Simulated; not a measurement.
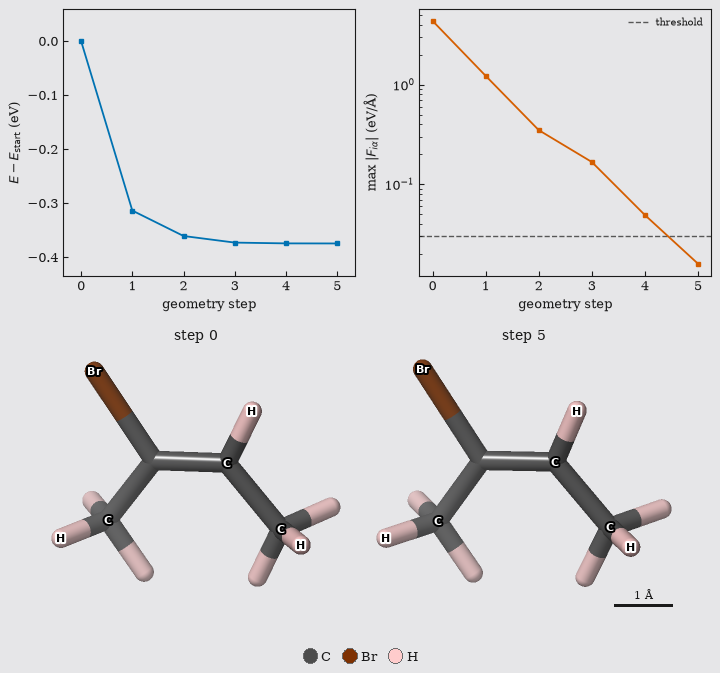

First and last geometry of a relaxation of C4H7Br (coarse preliminary run), with the history of the run. Style: stick. Shown at a tilt.

The start comes from a force field.

These are results of an electronic-structure code, RKS PBE-D4/def2-SVP, not measurements.

The input:
```yaml
crystal:
  periodic: [false, false, false]
  atoms:
    - {symbol: C, position_ang: [-1.214900, -0.433400, 1.056400]}
    - {symbol: C, position_ang: [-0.517600, 0.748200, 0.433200]}
    - {symbol: C, position_ang: [0.481400, 0.695900, -0.444000]}
    - {symbol: C, position_ang: [1.231500, -0.527600, -0.994000]}
    - {symbol: Br, position_ang: [1.298200, 2.279100, -1.078300]}
    - {symbol: H, position_ang: [-2.322800, -0.300200, 0.777000]}
    - {symbol: H, position_ang: [-0.879400, -1.367900, 0.732600]}
    - {symbol: H, position_ang: [-1.144900, -0.321100, 2.128500]}
    - {symbol: H, position_ang: [-0.866300, 1.748500, 0.791500]}
    - {symbol: H, position_ang: [2.221300, -0.571600, -0.698500]}
    - {symbol: H, position_ang: [1.066500, -0.550200, -2.061700]}
    - {symbol: H, position_ang: [0.724000, -1.454900, -0.608700]}
basis:
  gaussian: {orbitals: def2-SVP}
hamiltonian: {xc: pbe, dispersion: d4}
relax: {f_tol: 0.03, max_steps: 200}
```

Command:
```bash
dft run in.yaml --threads 4 --pin off --events-out ev --progress --plain --max-ram 10444MiB
```

What do the curves and the structures tell?

Answer. It converged. The atom that moves furthest after the best rigid fit is H8 (0.064 Å). Largest moves by element: H 0.064 Å, C 0.058 Å, Br 0.040 Å. Among the contacts that change: C4–H10 1.034 → 1.110 Å, C1–H7 1.044 → 1.106 Å, C3–C4 1.537 → 1.496 Å, C1–H6 1.150 → 1.112 Å. Among the angles between lasting bonds that change: H10–C4–H11 115.3° → 106.8°, C2–C1–H6 104.7° → 110.7°, H7–C1–H8 112.3° → 107.8°. After 5 geometry steps the energy has fallen by 0.374 eV. Largest force component: 4.4 eV/Å at the start, 0.016 eV/Å at the end.

Run time: the run behind this (12 atoms in its input) took 9.5 s of wall time on 4 threads of Arm Neoverse V1. The host was shared with other jobs. The program was a development build.
